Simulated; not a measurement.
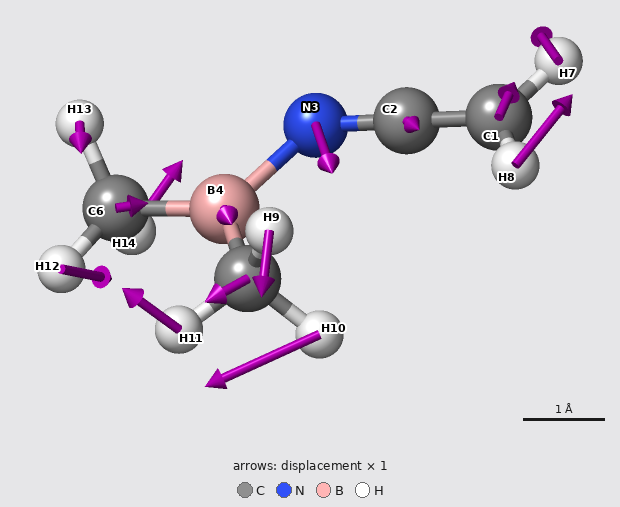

This is a relaxation of C$_{4}$H$_{8}$BN (coarse preliminary run). The starting structure is drawn; purple arrows show the displacements, at their true length. The two geometries are superimposed by the best rigid fit.

Style: ball-and-stick. Shown from a free direction.

The start comes from a force field.

Method: RKS PBE-D4/def2-SVP. (force threshold 0.03 eV/Å; at most 200 steps)

Describe the change and its energy.

Answer. An H atom moves most after the best rigid fit: 1.57 Å. By element the largest moves are H 1.57 Å, N 1.02 Å, C 0.67 Å, B 0.39 Å. Among the contacts that change: B–N 1.626 → 1.406 Å, C–H 1.021 → 1.100 Å, C–N 1.267 → 1.212 Å, C–H 1.152 → 1.113 Å. Among the angles between lasting bonds that change: C–N–B 120.8° → 180.0°, H–C–H 112.0° → 105.6°, B–C–H 108.5° → 114.4°. Among other motions, groups turn about B–C by about 50°, B–C by about 45°. After 20 accepted moves (24 points after the start) the energy has fallen by 140.0 kJ/mol. The largest force component goes from 3.1 to 0.0063 eV/Å. The line search rejected the trial steps at points 7, 14, 16, 19 of the run, counted from 0. The forces were under the threshold at step 17 (counted from 0), but the run went on from there.

Time and hardware: the run behind this (14 atoms in its input) took 36 s (wall time) on 4 threads of Arm Neoverse V1. The command was `dft run in.yaml --threads 4 --pin off --events-out ev --progress --plain --max-ram 10444MiB`. The host was shared, and the program was a development build.
